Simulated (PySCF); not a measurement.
# C₂H₁₁BP₂Si: excited-state calculation

The run: excited-state calculation of C₂H₁₁BP₂Si. Method and program: TDDFT PBE0/pcSseg-1, vertical, gas phase, core orbitals frozen in the response (PySCF 2.14.0).

The geometry comes from this level: GFN2-xTB. It belongs to a series of runs on one base structure; here: PBE0/pcSseg-1; 1 states.

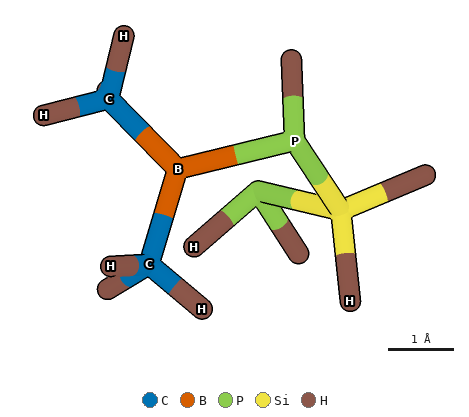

The structure (stick view, seen at a tilt). Bond lengths as drawn: B–C 1.58 Å, B–P 1.88 Å, C–H 1.09 Å, H–P 1.38 to 1.39 Å, H–Si 1.47 Å and P–Si 2.24 to 2.26 Å.

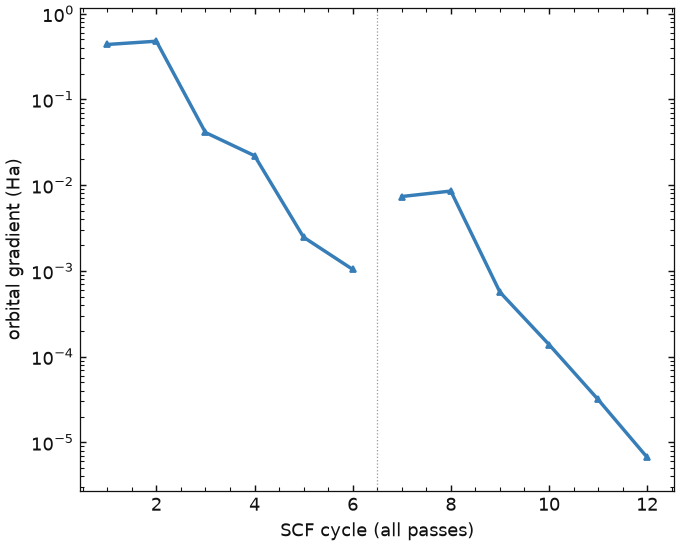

Convergence of the self-consistent field: orbital gradient against the SCF cycle. The dotted line marks the change from a coarse to the final integration grid. The first 6 cycles use a coarse grid, the final grid takes over at cycle 7, and the field converges after 12 cycles in all.

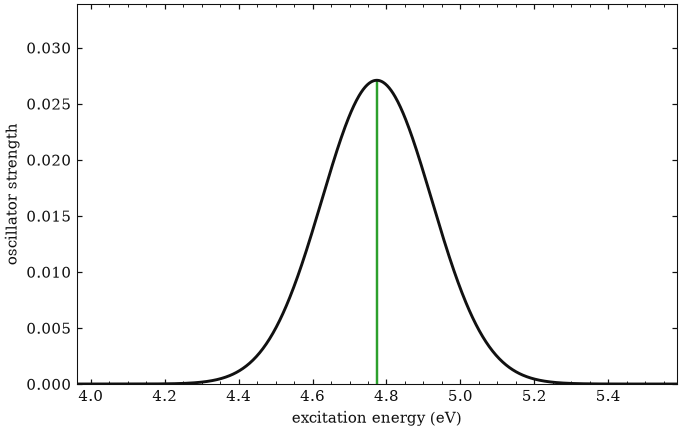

Computed excitations as sticks (degenerate states added up, dark ones marked on the axis), with a Gaussian envelope of 0.35 eV full width at half maximum, scaled to the tallest. Of the 1 states the lowest lies at 4.77 eV (f = 0.027); the strongest line is at 4.77 eV, or 260 nm (f = 0.027).

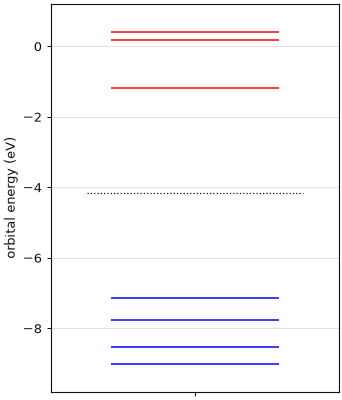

Orbital energies near the frontier; the dotted line parts filled from empty levels, and levels within 0.02 eV of each other stand side by side. Highest filled −7.13 eV, lowest empty −1.18 eV, 5.95 eV apart.

The input and output of the run follow.

Input
```
{"job": {"kind": "uv", "xc": "PBE0", "basis": "pcSseg-1", "nstates": 1, "ntriplets": 2, "tda": false}, "charge": 0, "multiplicity": 1}
C     -0.745237     1.485451    -1.321876
B     -0.956678     0.633426    -0.012365
C     -1.866257    -0.656448    -0.039141
P     -0.152721     1.150565     1.607838
Si     1.347116    -0.499584     1.784662
P      2.474085    -0.923532    -0.122696
H     -1.506085     1.319691    -2.082201
H      0.213423     1.206778    -1.766949
H     -0.686368     2.555944    -1.128182
H     -2.902075    -0.376459    -0.234624
H     -1.583849    -1.327956    -0.850294
H     -1.858423    -1.227361     0.888619
H      0.721183     2.107874     1.120998
H      0.641631    -1.674410     2.313261
H      2.345696    -0.057254     2.762394
H      1.440728    -1.620973    -0.726738
H      3.066834    -2.083721     0.343616
```

The first line tells a small driver script what to run in PySCF; the rest is the geometry in Å.

Command:
```bash
OMP_NUM_THREADS=1 python <driver script> task.json out
```

The program's output
```
coarse grid: 14952 points
cycle   1  E = -1079.2432136752  dE =  2.289e-01  |g| = 4.367e-01  |ddm| = 3.580e+00
cycle   2  E = -1079.2324473820  dE =  1.077e-02  |g| = 4.769e-01  |ddm| = 8.893e-01
cycle   3  E = -1079.2951105170  dE = -6.266e-02  |g| = 4.110e-02  |ddm| = 5.214e-01
cycle   4  E = -1079.2955620802  dE = -4.516e-04  |g| = 2.203e-02  |ddm| = 1.021e-01
cycle   5  E = -1079.2957199134  dE = -1.578e-04  |g| = 2.467e-03  |ddm| = 3.470e-02
cycle   6  E = -1079.2957213458  dE = -1.432e-06  |g| = 1.040e-03  |ddm| = 4.922e-03
final grid: 128496 points
cycle   7  E = -1079.3278910045  dE = -3.077e-05  |g| = 7.362e-03  |ddm| = 3.044e-02
cycle   8  E = -1079.3278857091  dE =  5.295e-06  |g| = 8.527e-03  |ddm| = 1.536e-02
cycle   9  E = -1079.3279049486  dE = -1.924e-05  |g| = 5.648e-04  |ddm| = 9.121e-03
cycle  10  E = -1079.3279050500  dE = -1.014e-07  |g| = 1.384e-04  |ddm| = 1.128e-03
cycle  11  E = -1079.3279050560  dE = -5.993e-09  |g| = 3.162e-05  |ddm| = 2.135e-04
cycle  12  E = -1079.3279050562  dE = -2.651e-10  |g| = 6.683e-06  |ddm| = 4.810e-05
converged SCF energy = -1079.3279050562

Static polarisability (au): isotropic 109.200, principal 95.995 110.855 120.752

Singlet excitations
state   eV       nm        f      main configurations
  1   4.7738    259.7   0.02709   H->L 0.94

Triplet excitations (Tamm-Dancoff, eV): 4.0851 5.3389
```

Summary

| quantity | value |
| --- | --- |
| outcome | converged |
| total energy | −1079.327905 hartree |
| HOMO | −7.13 eV |
| LUMO | −1.18 eV |
| dipole moment | 1.20 D |
| mean polarisability | 109.20 a.u. |
| lowest singlet excitation | 4.77 eV |
| hardware | 1 CPU thread, shared host |
| wall time | 31 s |
| peak memory | 0.81 GiB |

Remarks

Settings chosen away from the usual ones: PBE0/pcSseg-1; 1 states.

Hardware used: one thread of Arm Neoverse N1. The machine was shared with other jobs.
